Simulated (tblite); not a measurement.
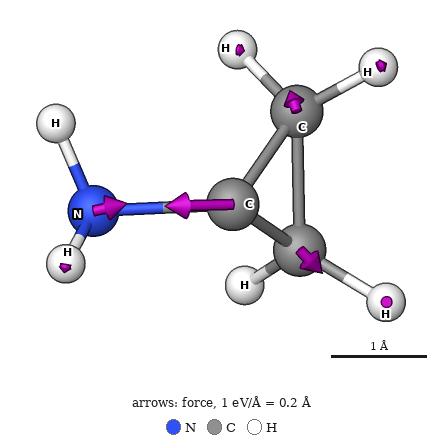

Starting geometry of C$_{3}$H$_{6}$N (multiplicity 2) with the computed forces as purple arrows. A ball-and-stick model, seen from a free direction.

All numbers below come from GFN2-xTB geometry optimisation, gas phase in tblite 0.8.0. 

Question: What follows when this structure is relaxed?

Answer: It isn't relaxed: the largest force vector, on a C atom, is 3.88 eV/Å. The final displacements have little in common with the starting forces (cosine between the two patterns 0.14). After 42 geometry steps the energy has fallen by 7.40 kcal/mol. An H atom moves most after the best rigid fit: 0.46 Å. By element the largest moves are H 0.46 Å, N 0.16 Å, C 0.14 Å. Some distances before and after: C–N 1.470 → 1.393 Å, C–C 1.431 → 1.474 Å, C–C 1.497 → 1.520 Å, C–H 1.069 → 1.081 Å. Bond angles that change, for instance: H–N–H 105.9° → 112.6°, N–C–C 120.7° → 125.2°, C–C–H 114.9° → 118.7°. Among other motions, torsion angles change about C–N by about 35°.

Time and hardware: the GFN2-xTB geometry optimisation behind this (10 atoms in its input) needed 0.11 s (wall time) on one thread of Arm Neoverse V1, with a peak memory of 0.18 GiB. The host was shared with other jobs, which can slow a run.
